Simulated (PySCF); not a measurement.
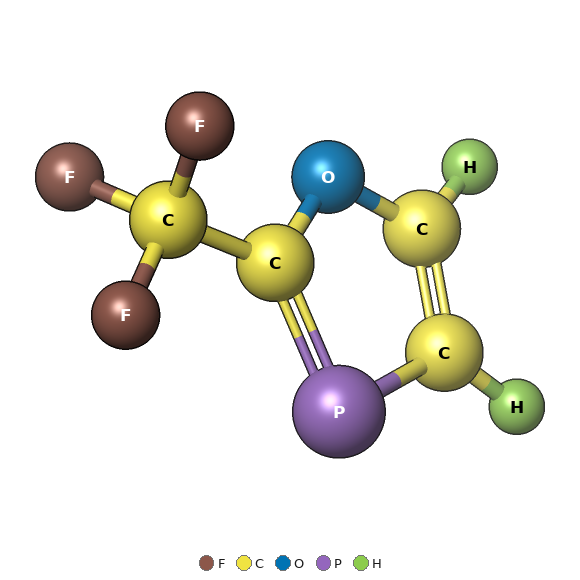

The picture shows a molecular structure as a ball-and-stick model.

Computed geometry: GFN2-xTB optimisation. No frequency run is at hand to confirm it as a minimum.

Describe the molecule.

Formula C₄H₂F₃OP. Its SMILES string is `FC(F)(F)c1occp1`. Independent rings (smallest set): 1 of 5 members, 1 of them aromatic. Among its groups: C–F bond. This geometry has Cs symmetry. Coordination: 1 C tetrahedral; 3 C trigonal planar; 1 O bent; 1 P bent.

More results for the same structure follow; atom numbers are the same in all pictures, views and colours differ.

## Geometry

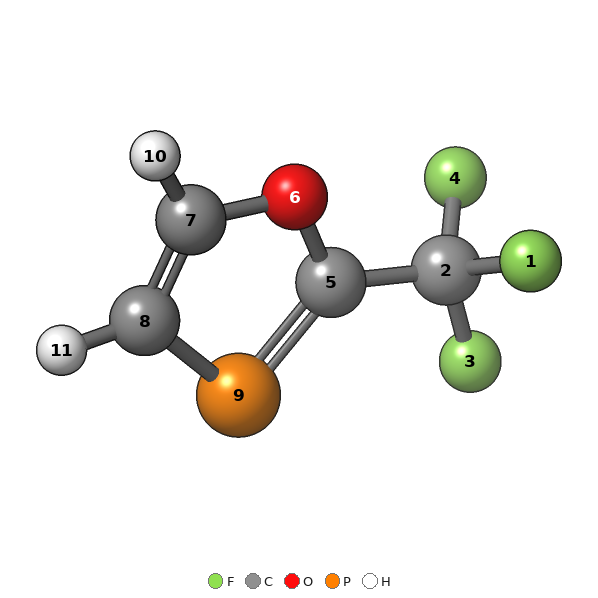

No frequency run is at hand to confirm it as a minimum.

Which atoms are bonded, and how long are the bonds?

```json
{"bond": "F1–C2", "length (Å)": "1.344", "order": "single"}
{"bond": "C2–F3", "length (Å)": "1.341", "order": "single"}
{"bond": "C2–F4", "length (Å)": "1.344", "order": "single"}
{"bond": "C2–C5", "length (Å)": "1.486", "order": "single"}
{"bond": "C5–O6", "length (Å)": "1.348", "order": "aromatic"}
{"bond": "C5–P9", "length (Å)": "1.717", "order": "aromatic"}
{"bond": "O6–C7", "length (Å)": "1.327", "order": "aromatic"}
{"bond": "C7–C8", "length (Å)": "1.358", "order": "aromatic"}
{"bond": "C7–H10", "length (Å)": "1.076", "order": "single"}
{"bond": "C8–P9", "length (Å)": "1.766", "order": "aromatic"}
{"bond": "C8–H11", "length (Å)": "1.073", "order": "single"}
```

## Spin–spin coupling

No frequency run is at hand to confirm it as a minimum. Properties computed with B3LYP/pcJ-1 indirect spin-spin coupling, non-relativistic, gas phase (PySCF 2.14.0). Isotopes: 13C, 19F, 1H, 17O, 31P.

Give the spin–spin coupling constants of these pairs, with the number of bonds between them: F1/C2, C2/F4, F1/C5, F4/C5, O6/P9, C7/P9, P9/H11, F1/P9, F3/P9.

| pair | bonds apart | J (Hz) |
| --- | --- | --- |
| F1, C2 | 1 | −340.8 |
| C2, F4 | 1 | −340.3 |
| F1, C5 | 2 | 32.5 |
| F4, C5 | 2 | 32.7 |
| O6, P9 | 2 | 19.6 |
| C7, P9 | 2 | −9.7 |
| P9, H11 | 2 | 42.9 |
| F1, P9 | 3 | 8.3 |
| F3, P9 | 3 | 56.6 |

Density functionals are unreliable for couplings to fluorine, so those rows may be far off.

## Dipole moment

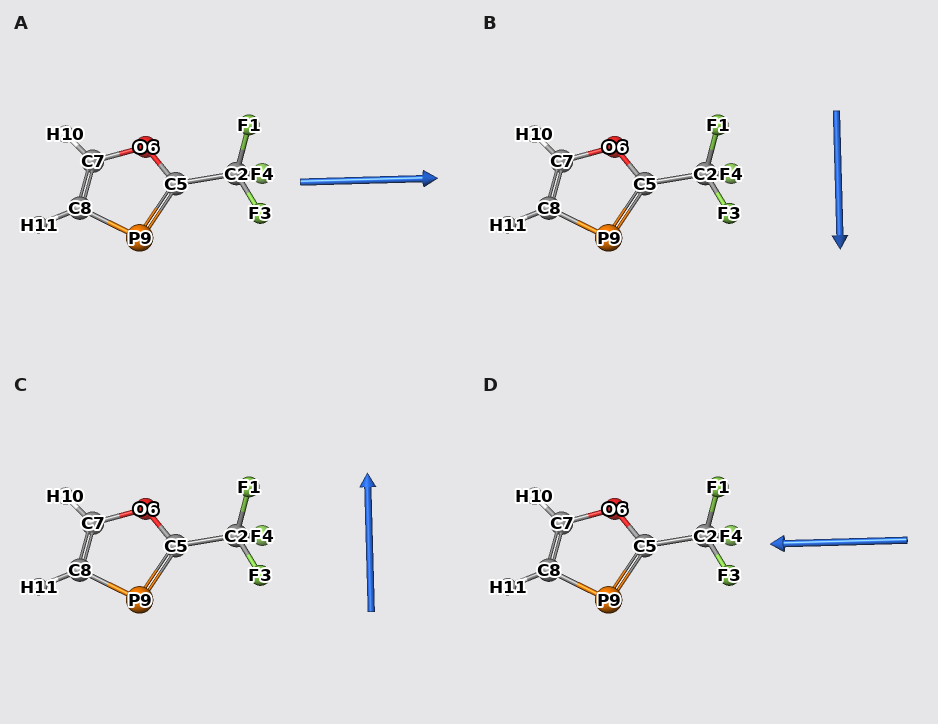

The same molecule four times, each with an arrow. No frequency run is at hand to confirm it as a minimum. Method: B3LYP/pcJ-1, gas phase (PySCF 2.14.0).

Which arrow points along the dipole moment, from the negative to the positive end?

D. The dipole moment is 3.41 D; it points from the side of F3 to the side of H11 (the outermost atoms at the two ends).

## Quadrupole coupling

No frequency run is at hand to confirm it as a minimum. Electric field gradients from the ground-state density, B3LYP/pcJ-1 (PySCF 2.14.0), non-relativistic apart from any core potentials.

Give the largest field-gradient component, the quadrupole coupling constant and the asymmetry for 17O at O6 (Q = −25.6 mb).

| atom | V_zz (a.u.) | e²qQ/h (MHz) | η |
| --- | --- | --- | --- |
| O6 | 1.438 | −8.65 | 0.11 |

The geometry is semi-empirical. Around P such bond lengths and angles can be off by a tenth of an ångström or more and by several degrees, and values that hang on the shape move with them.

Run time: the B3LYP/pcJ-1 indirect spin-spin coupling run behind this (11 atoms in its input) took 2.9 min of wall time on one thread (processor not recorded).
